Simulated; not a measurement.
```sh
dft run in.yaml --threads 2 --pin off --events-out ev --progress --plain --max-ram 4352MiB
```

```yaml
crystal:
  periodic: [false, false, false]
  atoms:
    - {symbol: Mg, position_ang: [-1.365356, -0.032798, -0.632837]}
    - {symbol: N, position_ang: [0.337010, -0.923832, -0.313523]}
    - {symbol: Al, position_ang: [1.049174, 0.341414, 0.645681]}
    - {symbol: H, position_ang: [-2.937331, 0.374381, -1.137161]}
    - {symbol: H, position_ang: [0.721021, -1.813695, -0.588787]}
    - {symbol: H, position_ang: [-0.200906, 1.406078, 0.618064]}
    - {symbol: H, position_ang: [2.396388, 0.648450, 1.408566]}
basis:
  gaussian: {orbitals: def2-TZVPP}
correlation: {method: ccsd_t}
```

Work out the structure from the coordinates.

The molecule is AlH₄MgN. The point group is Cs. All atoms lie on one plane. Coordination, clear cases only: 1 N trigonal planar; 1 Al trigonal planar.

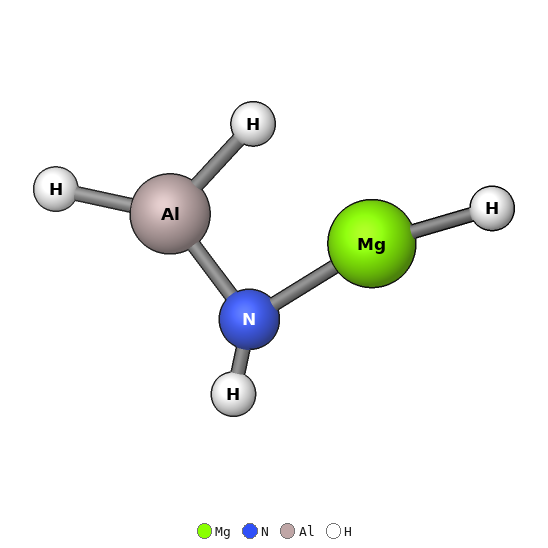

Cost: the CCSD(T)/def2-TZVPP run behind this (7 atoms in its input) took 33 s of wall time on 2 threads of Arm Neoverse V1. The host was shared, and the program was a development build.
